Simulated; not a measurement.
## Molecular dynamics of ZnCl2 (part 1 of 4)

ZnCl2, computed with RKS PBE-D4/def2-TZVP.

It belongs to a series of runs on one base structure; here: dynamics from the start. Figures and captions count atoms from 1; the log counts them from 0 in places.

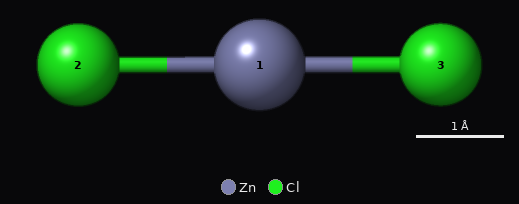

The input geometry (ball-and-stick view, seen on its broad side; atoms are numbered from 1 in the order of the input). Sticks mark near contacts. Bond lengths as drawn: Cl–Zn 2.09 Å.

## The input
```yaml
crystal:
  periodic: [false, false, false]
  atoms:
    - { symbol: Zn, position_ang: [0.0, 0.0, 0.0] }
    - { symbol: Cl, position_ang: [0.0, 0.0, 2.090375] }
    - { symbol: Cl, position_ang: [0.0, 0.0, -2.090375] }
basis:
  gaussian: { orbitals: def2-TZVP }
hamiltonian:
  xc: pbe
  dispersion: d4
md:
  timestep: 2.0
  n_steps: 150
  ensemble: nvt_nose_hoover
  temperature: 1500.0
  initial_velocities: maxwell_boltzmann
  seed: 846941
  nose_hoover: { tau: 100.0, chain_length: 1 }
```

Launch command:
```bash
dft run input.yaml --threads 2 --pin off --max-ram 3072MiB --backend cpu --events-out ev --progress --plain --runs-dir out
```

## The program's output
```
Engine: dft, aarch64-unknown-linux-gnu
Functional definition: PBE
  parameter kappa = 0.804
  parameter beta = 0.06672455060314922
  exchange = pbe_x(kappa = kappa, mu = beta*pi^2/3)
  correlation = pbe_c(beta = beta)
972 factors; their error is unknown
mean field evaluation 1: about -73446.8957 eV, gradient 6.3e1 eV
mean field evaluation 2: about -73426.3214 eV, gradient 1.6e2 eV
mean field evaluation 4: about -73451.3709 eV, gradient 5.5e0 eV
mean field evaluation 8: about -73451.4412 eV, gradient 4.0e-2 eV
mean field -73451.44124614 eV, -2699.2906786207 hartree, gradient 5.5e-5 eV, S^2 0.000000; 0 other end points of the search recorded, 0 dependent functions left out
the calculation of the forces begins
reference -73451.44128458 eV, -2699.2906800333 hartree; 32, 32 occupied and 90, 90 virtual orbitals, 972 factors
md step     0: t =     0.00 fs  T =  1500.0 K  F+E_penalty+E_count = -73451.50521371 eV  E_kin = 0.193890 eV  conserved = -73451.31132371 eV  (25 SCF iters)
these checks for a lower state are left out or cut short: starts, cluster_reference, orbital_swaps, neighbouring_geometries, increment
972 factors; their error is unknown
mean field evaluation 16: about -73451.4547 eV, gradient 1.6e-3 eV
mean field -73451.43995013 eV, -2699.2906309932 hartree, gradient 2.1e-5 eV, S^2 0.000000; 0 other end points of the search recorded, 0 dependent functions left out
the calculation of the forces begins
reference -73451.43998857 eV, -2699.2906324057 hartree; 32, 32 occupied and 90, 90 virtual orbitals, 972 factors
md step     1: t =     2.00 fs  T =  1491.4 K  F+E_penalty+E_count = -73451.50410316 eV  E_kin = 0.192784 eV  conserved = -73451.31131891 eV  (25 SCF iters)
[... from here on the SCF iterations and repeated set-up lines of each step are left out, up to the last step ...]
md step     2: t =     4.00 fs  T =  1466.2 K  F+E_penalty+E_count = -73451.50082263 eV  E_kin = 0.189520 eV  conserved = -73451.31130350 eV  (25 SCF iters)
md step     3: t =     6.00 fs  T =  1426.1 K  F+E_penalty+E_count = -73451.49561533 eV  E_kin = 0.184343 eV  conserved = -73451.31127793 eV  (27 SCF iters)
md step     4: t =     8.00 fs  T =  1374.4 K  F+E_penalty+E_count = -73451.48888119 eV  E_kin = 0.177655 eV  conserved = -73451.31124436 eV  (27 SCF iters)
md step     5: t =    10.00 fs  T =  1315.0 K  F+E_penalty+E_count = -73451.48114436 eV  E_kin = 0.169979 eV  conserved = -73451.31120586 eV  (26 SCF iters)
md step     6: t =    12.00 fs  T =  1252.6 K  F+E_penalty+E_count = -73451.47300075 eV  E_kin = 0.161913 eV  conserved = -73451.31116719 eV  (26 SCF iters)
md step     7: t =    14.00 fs  T =  1191.8 K  F+E_penalty+E_count = -73451.46504834 eV  E_kin = 0.154052 eV  conserved = -73451.31113302 eV  (26 SCF iters)
md step     8: t =    16.00 fs  T =  1136.6 K  F+E_penalty+E_count = -73451.45781399 eV  E_kin = 0.146922 eV  conserved = -73451.31110765 eV  (26 SCF iters)
md step     9: t =    18.00 fs  T =  1090.1 K  F+E_penalty+E_count = -73451.45168722 eV  E_kin = 0.140913 eV  conserved = -73451.31109401 eV  (25 SCF iters)
md step    10: t =    20.00 fs  T =  1053.9 K  F+E_penalty+E_count = -73451.44687461 eV  E_kin = 0.136230 eV  conserved = -73451.31109345 eV  (27 SCF iters)
md step    11: t =    22.00 fs  T =  1028.0 K  F+E_penalty+E_count = -73451.44338243 eV  E_kin = 0.132885 eV  conserved = -73451.31110477 eV  (27 SCF iters)
md step    12: t =    24.00 fs  T =  1011.2 K  F+E_penalty+E_count = -73451.44103289 eV  E_kin = 0.130703 eV  conserved = -73451.31112518 eV  (27 SCF iters)
md step    13: t =    26.00 fs  T =  1000.9 K  F+E_penalty+E_count = -73451.43950671 eV  E_kin = 0.129371 eV  conserved = -73451.31115071 eV  (26 SCF iters)
md step    14: t =    28.00 fs  T =   994.1 K  F+E_penalty+E_count = -73451.43840265 eV  E_kin = 0.128492 eV  conserved = -73451.31117746 eV  (27 SCF iters)
md step    15: t =    30.00 fs  T =   987.5 K  F+E_penalty+E_count = -73451.43729872 eV  E_kin = 0.127648 eV  conserved = -73451.31120169 eV  (27 SCF iters)
md step    16: t =    32.00 fs  T =   978.3 K  F+E_penalty+E_count = -73451.43580650 eV  E_kin = 0.126454 eV  conserved = -73451.31122139 eV  (27 SCF iters)
md step    17: t =    34.00 fs  T =   963.9 K  F+E_penalty+E_count = -73451.43360777 eV  E_kin = 0.124589 eV  conserved = -73451.31123532 eV  (26 SCF iters)
md step    18: t =    36.00 fs  T =   942.5 K  F+E_penalty+E_count = -73451.43047501 eV  E_kin = 0.121826 eV  conserved = -73451.31124292 eV  (26 SCF iters)
md step    19: t =    38.00 fs  T =   913.1 K  F+E_penalty+E_count = -73451.42627718 eV  E_kin = 0.118029 eV  conserved = -73451.31124476 eV  (28 SCF iters)
md step    20: t =    40.00 fs  T =   875.4 K  F+E_penalty+E_count = -73451.42097337 eV  E_kin = 0.113153 eV  conserved = -73451.31124165 eV  (27 SCF iters)
md step    21: t =    42.00 fs  T =   829.6 K  F+E_penalty+E_count = -73451.41460062 eV  E_kin = 0.107228 eV  conserved = -73451.31123453 eV  (27 SCF iters)
md step    22: t =    44.00 fs  T =   776.3 K  F+E_penalty+E_count = -73451.40725890 eV  E_kin = 0.100349 eV  conserved = -73451.31122443 eV  (27 SCF iters)
md step    23: t =    46.00 fs  T =   716.8 K  F+E_penalty+E_count = -73451.39909601 eV  E_kin = 0.092657 eV  conserved = -73451.31121213 eV  (27 SCF iters)
md step    24: t =    48.00 fs  T =   652.4 K  F+E_penalty+E_count = -73451.39029523 eV  E_kin = 0.084327 eV  conserved = -73451.31119832 eV  (27 SCF iters)
md step    25: t =    50.00 fs  T =   584.6 K  F+E_penalty+E_count = -73451.38106522 eV  E_kin = 0.075561 eV  conserved = -73451.31118335 eV  (27 SCF iters)
md step    26: t =    52.00 fs  T =   515.1 K  F+E_penalty+E_count = -73451.37163264 eV  E_kin = 0.066577 eV  conserved = -73451.31116775 eV  (27 SCF iters)
md step    27: t =    54.00 fs  T =   445.7 K  F+E_penalty+E_count = -73451.36223482 eV  E_kin = 0.057607 eV  conserved = -73451.31115195 eV  (27 SCF iters)
md step    28: t =    56.00 fs  T =   378.2 K  F+E_penalty+E_count = -73451.35311292 eV  E_kin = 0.048883 eV  conserved = -73451.31113641 eV  (27 SCF iters)
md step    29: t =    58.00 fs  T =   314.4 K  F+E_penalty+E_count = -73451.34450442 eV  E_kin = 0.040638 eV  conserved = -73451.31112174 eV  (26 SCF iters)
md step    30: t =    60.00 fs  T =   256.0 K  F+E_penalty+E_count = -73451.33663486 eV  E_kin = 0.033091 eV  conserved = -73451.31110854 eV  (27 SCF iters)
md step    31: t =    62.00 fs  T =   204.6 K  F+E_penalty+E_count = -73451.32970906 eV  E_kin = 0.026447 eV  conserved = -73451.31109722 eV  (27 SCF iters)
md step    32: t =    64.00 fs  T =   161.5 K  F+E_penalty+E_count = -73451.32390304 eV  E_kin = 0.020881 eV  conserved = -73451.31108838 eV  (27 SCF iters)
md step    33: t =    66.00 fs  T =   127.9 K  F+E_penalty+E_count = -73451.31935575 eV  E_kin = 0.016535 eV  conserved = -73451.31108244 eV  (27 SCF iters)
md step    34: t =    68.00 fs  T =   104.5 K  F+E_penalty+E_count = -73451.31616257 eV  E_kin = 0.013513 eV  conserved = -73451.31107965 eV  (27 SCF iters)
md step    35: t =    70.00 fs  T =    91.8 K  F+E_penalty+E_count = -73451.31437052 eV  E_kin = 0.011873 eV  conserved = -73451.31108021 eV  (27 SCF iters)
md step    36: t =    72.00 fs  T =    89.9 K  F+E_penalty+E_count = -73451.31397535 eV  E_kin = 0.011623 eV  conserved = -73451.31108410 eV  (27 SCF iters)
md step    37: t =    74.00 fs  T =    98.4 K  F+E_penalty+E_count = -73451.31492084 eV  E_kin = 0.012725 eV  conserved = -73451.31109124 eV  (28 SCF iters)
md step    38: t =    76.00 fs  T =   116.8 K  F+E_penalty+E_count = -73451.31710015 eV  E_kin = 0.015092 eV  conserved = -73451.31110128 eV  (28 SCF iters)
md step    39: t =    78.00 fs  T =   143.8 K  F+E_penalty+E_count = -73451.32035929 eV  E_kin = 0.018591 eV  conserved = -73451.31111391 eV  (28 SCF iters)
md step    40: t =    80.00 fs  T =   178.3 K  F+E_penalty+E_count = -73451.32450195 eV  E_kin = 0.023045 eV  conserved = -73451.31112863 eV  (28 SCF iters)
md step    41: t =    82.00 fs  T =   218.5 K  F+E_penalty+E_count = -73451.32929596 eV  E_kin = 0.028243 eV  conserved = -73451.31114499 eV  (27 SCF iters)
md step    42: t =    84.00 fs  T =   262.6 K  F+E_penalty+E_count = -73451.33448047 eV  E_kin = 0.033941 eV  conserved = -73451.31116236 eV  (28 SCF iters)
md step    43: t =    86.00 fs  T =   308.5 K  F+E_penalty+E_count = -73451.33977452 eV  E_kin = 0.039872 eV  conserved = -73451.31118012 eV  (28 SCF iters)
md step    44: t =    88.00 fs  T =   354.0 K  F+E_penalty+E_count = -73451.34488674 eV  E_kin = 0.045753 eV  conserved = -73451.31119752 eV  (27 SCF iters)
md step    45: t =    90.00 fs  T =   396.9 K  F+E_penalty+E_count = -73451.34952698 eV  E_kin = 0.051298 eV  conserved = -73451.31121369 eV  (27 SCF iters)
md step    46: t =    92.00 fs  T =   435.0 K  F+E_penalty+E_count = -73451.35342073 eV  E_kin = 0.056230 eV  conserved = -73451.31122733 eV  (27 SCF iters)
md step    47: t =    94.00 fs  T =   466.5 K  F+E_penalty+E_count = -73451.35632822 eV  E_kin = 0.060300 eV  conserved = -73451.31123731 eV  (27 SCF iters)
md step    48: t =    96.00 fs  T =   489.8 K  F+E_penalty+E_count = -73451.35806642 eV  E_kin = 0.063312 eV  conserved = -73451.31124181 eV  (27 SCF iters)
md step    49: t =    98.00 fs  T =   504.0 K  F+E_penalty+E_count = -73451.35853660 eV  E_kin = 0.065148 eV  conserved = -73451.31123887 eV  (27 SCF iters)
md step    50: t =   100.00 fs  T =   509.1 K  F+E_penalty+E_count = -73451.35775461 eV  E_kin = 0.065802 eV  conserved = -73451.31122711 eV  (27 SCF iters)
md step    51: t =   102.00 fs  T =   506.0 K  F+E_penalty+E_count = -73451.35587858 eV  E_kin = 0.065409 eV  conserved = -73451.31120503 eV  (27 SCF iters)
md step    52: t =   104.00 fs  T =   497.2 K  F+E_penalty+E_count = -73451.35323156 eV  E_kin = 0.064274 eV  conserved = -73451.31117252 eV  (27 SCF iters)
md step    53: t =   106.00 fs  T =   486.4 K  F+E_penalty+E_count = -73451.35030623 eV  E_kin = 0.062875 eV  conserved = -73451.31113061 eV  (26 SCF iters)
md step    54: t =   108.00 fs  T =   478.5 K  F+E_penalty+E_count = -73451.34774574 eV  E_kin = 0.061851 eV  conserved = -73451.31108313 eV  (27 SCF iters)
md step    55: t =   110.00 fs  T =   479.3 K  F+E_penalty+E_count = -73451.34628983 eV  E_kin = 0.061955 eV  conserved = -73451.31103563 eV  (27 SCF iters)
md step    56: t =   112.00 fs  T =   494.9 K  F+E_penalty+E_count = -73451.34668992 eV  E_kin = 0.063968 eV  conserved = -73451.31099502 eV  (27 SCF iters)
md step    57: t =   114.00 fs  T =   530.7 K  F+E_penalty+E_count = -73451.34960133 eV  E_kin = 0.068597 eV  conserved = -73451.31096840 eV  (27 SCF iters)
md step    58: t =   116.00 fs  T =   590.7 K  F+E_penalty+E_count = -73451.35547095 eV  E_kin = 0.076359 eV  conserved = -73451.31096148 eV  (27 SCF iters)
md step    59: t =   118.00 fs  T =   676.8 K  F+E_penalty+E_count = -73451.36444408 eV  E_kin = 0.087488 eV  conserved = -73451.31097709 eV  (27 SCF iters)
md step    60: t =   120.00 fs  T =   788.1 K  F+E_penalty+E_count = -73451.37631293 eV  E_kin = 0.101870 eV  conserved = -73451.31101425 eV  (27 SCF iters)
md step    61: t =   122.00 fs  T =   921.0 K  F+E_penalty+E_count = -73451.39052188 eV  E_kin = 0.119042 eV  conserved = -73451.31106825 eV  (28 SCF iters)
md step    62: t =   124.00 fs  T =  1069.5 K  F+E_penalty+E_count = -73451.40623034 eV  E_kin = 0.138241 eV  conserved = -73451.31113164 eV  (26 SCF iters)
md step    63: t =   126.00 fs  T =  1226.2 K  F+E_penalty+E_count = -73451.42242003 eV  E_kin = 0.158498 eV  conserved = -73451.31119618 eV  (27 SCF iters)
md step    64: t =   128.00 fs  T =  1383.0 K  F+E_penalty+E_count = -73451.43802133 eV  E_kin = 0.178763 eV  conserved = -73451.31125372 eV  (27 SCF iters)
md step    65: t =   130.00 fs  T =  1532.0 K  F+E_penalty+E_count = -73451.45203654 eV  E_kin = 0.198020 eV  conserved = -73451.31129824 eV  (27 SCF iters)
md step    66: t =   132.00 fs  T =  1666.3 K  F+E_penalty+E_count = -73451.46363881 eV  E_kin = 0.215392 eV  conserved = -73451.31132605 eV  (26 SCF iters)
md step    67: t =   134.00 fs  T =  1781.0 K  F+E_penalty+E_count = -73451.47223839 eV  E_kin = 0.230211 eV  conserved = -73451.31133600 eV  (26 SCF iters)
md step    68: t =   136.00 fs  T =  1872.6 K  F+E_penalty+E_count = -73451.47750989 eV  E_kin = 0.242057 eV  conserved = -73451.31132973 eV  (26 SCF iters)
md step    69: t =   138.00 fs  T =  1939.9 K  F+E_penalty+E_count = -73451.47938029 eV  E_kin = 0.250752 eV  conserved = -73451.31131011 eV  (25 SCF iters)
md step    70: t =   140.00 fs  T =  1983.1 K  F+E_penalty+E_count = -73451.47799361 eV  E_kin = 0.256339 eV  conserved = -73451.31128052 eV  (26 SCF iters)
md step    71: t =   142.00 fs  T =  2004.0 K  F+E_penalty+E_count = -73451.47366586 eV  E_kin = 0.259039 eV  conserved = -73451.31124446 eV  (26 SCF iters)
md step    72: t =   144.00 fs  T =  2005.3 K  F+E_penalty+E_count = -73451.46683563 eV  E_kin = 0.259210 eV  conserved = -73451.31120476 eV  (27 SCF iters)
md step    73: t =   146.00 fs  T =  1990.6 K  F+E_penalty+E_count = -73451.45801782 eV  E_kin = 0.257302 eV  conserved = -73451.31116420 eV  (26 SCF iters)
md step    74: t =   148.00 fs  T =  1963.6 K  F+E_penalty+E_count = -73451.44776208 eV  E_kin = 0.253817 eV  conserved = -73451.31112482 eV  (26 SCF iters)
md step    75: t =   150.00 fs  T =  1928.5 K  F+E_penalty+E_count = -73451.43662061 eV  E_kin = 0.249276 eV  conserved = -73451.31108788 eV  (26 SCF iters)
md step    76: t =   152.00 fs  T =  1889.2 K  F+E_penalty+E_count = -73451.42512518 eV  E_kin = 0.244196 eV  conserved = -73451.31105425 eV  (26 SCF iters)
md step    77: t =   154.00 fs  T =  1849.5 K  F+E_penalty+E_count = -73451.41377097 eV  E_kin = 0.239071 eV  conserved = -73451.31102440 eV  (26 SCF iters)
md step    78: t =   156.00 fs  T =  1813.1 K  F+E_penalty+E_count = -73451.40300503 eV  E_kin = 0.234359 eV  conserved = -73451.31099867 eV  (27 SCF iters)
md step    79: t =   158.00 fs  T =  1783.0 K  F+E_penalty+E_count = -73451.39321746 eV  E_kin = 0.230473 eV  conserved = -73451.31097735 eV  (27 SCF iters)
md step    80: t =   160.00 fs  T =  1762.1 K  F+E_penalty+E_count = -73451.38473441 eV  E_kin = 0.227769 eV  conserved = -73451.31096068 eV  (27 SCF iters)
md step    81: t =   162.00 fs  T =  1752.6 K  F+E_penalty+E_count = -73451.37781197 eV  E_kin = 0.226539 eV  conserved = -73451.31094890 eV  (27 SCF iters)
md step    82: t =   164.00 fs  T =  1756.2 K  F+E_penalty+E_count = -73451.37263038 eV  E_kin = 0.227004 eV  conserved = -73451.31094220 eV  (26 SCF iters)
md step    83: t =   166.00 fs  T =  1774.0 K  F+E_penalty+E_count = -73451.36928887 eV  E_kin = 0.229307 eV  conserved = -73451.31094073 eV  (29 SCF iters)
md step    84: t =   168.00 fs  T =  1806.5 K  F+E_penalty+E_count = -73451.36780140 eV  E_kin = 0.233505 eV  conserved = -73451.31094456 eV  (27 SCF iters)
md step    85: t =   170.00 fs  T =  1853.4 K  F+E_penalty+E_count = -73451.36809390 eV  E_kin = 0.239565 eV  conserved = -73451.31095355 eV  (25 SCF iters)
md step    86: t =   172.00 fs  T =  1913.7 K  F+E_penalty+E_count = -73451.37000418 eV  E_kin = 0.247360 eV  conserved = -73451.31096745 eV  (25 SCF iters)
md step    87: t =   174.00 fs  T =  1985.7 K  F+E_penalty+E_count = -73451.37328404 eV  E_kin = 0.256672 eV  conserved = -73451.31098599 eV  (25 SCF iters)
md step    88: t =   176.00 fs  T =  2067.1 K  F+E_penalty+E_count = -73451.37760278 eV  E_kin = 0.267189 eV  conserved = -73451.31100866 eV  (25 SCF iters)
md step    89: t =   178.00 fs  T =  2154.7 K  F+E_penalty+E_count = -73451.38255438 eV  E_kin = 0.278512 eV  conserved = -73451.31103447 eV  (25 SCF iters)
md step    90: t =   180.00 fs  T =  2244.8 K  F+E_penalty+E_count = -73451.38767088 eV  E_kin = 0.290167 eV  conserved = -73451.31106256 eV  (25 SCF iters)
md step    91: t =   182.00 fs  T =  2333.4 K  F+E_penalty+E_count = -73451.39243815 eV  E_kin = 0.301622 eV  conserved = -73451.31109175 eV  (25 SCF iters)
md step    92: t =   184.00 fs  T =  2416.1 K  F+E_penalty+E_count = -73451.39631459 eV  E_kin = 0.312301 eV  conserved = -73451.31112060 eV  (25 SCF iters)
md step    93: t =   186.00 fs  T =  2488.1 K  F+E_penalty+E_count = -73451.39875386 eV  E_kin = 0.321613 eV  conserved = -73451.31114743 eV  (25 SCF iters)
md step    94: t =   188.00 fs  T =  2545.1 K  F+E_penalty+E_count = -73451.39923211 eV  E_kin = 0.328978 eV  conserved = -73451.31117086 eV  (25 SCF iters)
md step    95: t =   190.00 fs  T =  2582.8 K  F+E_penalty+E_count = -73451.39727313 eV  E_kin = 0.333856 eV  conserved = -73451.31118973 eV  (25 SCF iters)
md step    96: t =   192.00 fs  T =  2597.6 K  F+E_penalty+E_count = -73451.39246830 eV  E_kin = 0.335772 eV  conserved = -73451.31120339 eV  (25 SCF iters)
md step    97: t =   194.00 fs  T =  2586.5 K  F+E_penalty+E_count = -73451.38449238 eV  E_kin = 0.334332 eV  conserved = -73451.31121061 eV  (26 SCF iters)
md step    98: t =   196.00 fs  T =  2547.2 K  F+E_penalty+E_count = -73451.37312299 eV  E_kin = 0.329252 eV  conserved = -73451.31121039 eV  (26 SCF iters)
md step    99: t =   198.00 fs  T =  2478.5 K  F+E_penalty+E_count = -73451.35825969 eV  E_kin = 0.320374 eV  conserved = -73451.31120166 eV  (26 SCF iters)
md step   100: t =   200.00 fs  T =  2380.4 K  F+E_penalty+E_count = -73451.33994399 eV  E_kin = 0.307691 eV  conserved = -73451.31118293 eV  (26 SCF iters)
md step   101: t =   202.00 fs  T =  2254.2 K  F+E_penalty+E_count = -73451.31838718 eV  E_kin = 0.291381 eV  conserved = -73451.31115174 eV  (26 SCF iters)
md step   102: t =   204.00 fs  T =  2103.0 K  F+E_penalty+E_count = -73451.29400755 eV  E_kin = 0.271838 eV  conserved = -73451.31110623 eV  (26 SCF iters)
md step   103: t =   206.00 fs  T =  1931.8 K  F+E_penalty+E_count = -73451.26746312 eV  E_kin = 0.249707 eV  conserved = -73451.31104514 eV  (26 SCF iters)
md step   104: t =   208.00 fs  T =  1747.7 K  F+E_penalty+E_count = -73451.23967228 eV  E_kin = 0.225908 eV  conserved = -73451.31096851 eV  (26 SCF iters)
md step   105: t =   210.00 fs  T =  1559.8 K  F+E_penalty+E_count = -73451.21180850 eV  E_kin = 0.201623 eV  conserved = -73451.31088002 eV  (26 SCF iters)
md step   106: t =   212.00 fs  T =  1378.9 K  F+E_penalty+E_count = -73451.18524093 eV  E_kin = 0.178242 eV  conserved = -73451.31078792 eV  (28 SCF iters)
md step   107: t =   214.00 fs  T =  1216.4 K  F+E_penalty+E_count = -73451.16140521 eV  E_kin = 0.157233 eV  conserved = -73451.31070469 eV  (26 SCF iters)
md step   108: t =   216.00 fs  T =  1082.7 K  F+E_penalty+E_count = -73451.14161260 eV  E_kin = 0.139954 eV  conserved = -73451.31064410 eV  (27 SCF iters)
md step   109: t =   218.00 fs  T =   985.9 K  F+E_penalty+E_count = -73451.12683446 eV  E_kin = 0.127437 eV  conserved = -73451.31061833 eV  (26 SCF iters)
md step   110: t =   220.00 fs  T =   929.9 K  F+E_penalty+E_count = -73451.11751043 eV  E_kin = 0.120202 eV  conserved = -73451.31063377 eV  (27 SCF iters)
md step   111: t =   222.00 fs  T =   913.9 K  F+E_penalty+E_count = -73451.11343692 eV  E_kin = 0.118133 eV  conserved = -73451.31068967 eV  (27 SCF iters)
md step   112: t =   224.00 fs  T =   932.1 K  F+E_penalty+E_count = -73451.11377016 eV  E_kin = 0.120480 eV  conserved = -73451.31077673 eV  (27 SCF iters)
md step   113: t =   226.00 fs  T =   974.5 K  F+E_penalty+E_count = -73451.11715350 eV  E_kin = 0.125967 eV  conserved = -73451.31087991 eV  (28 SCF iters)
md step   114: t =   228.00 fs  T =  1028.9 K  F+E_penalty+E_count = -73451.12193567 eV  E_kin = 0.133001 eV  conserved = -73451.31098246 eV  (27 SCF iters)
md step   115: t =   230.00 fs  T =  1082.5 K  F+E_penalty+E_count = -73451.12642405 eV  E_kin = 0.139918 eV  conserved = -73451.31106957 eV  (27 SCF iters)
```

Time and hardware: the PBE-D4/def2-TZVP dynamics run behind this (3 atoms in its input) took 3 min of wall time on 2 threads of Arm Neoverse V2, with a peak memory of 0.19 GiB. The host was shared, and the program was a development build.
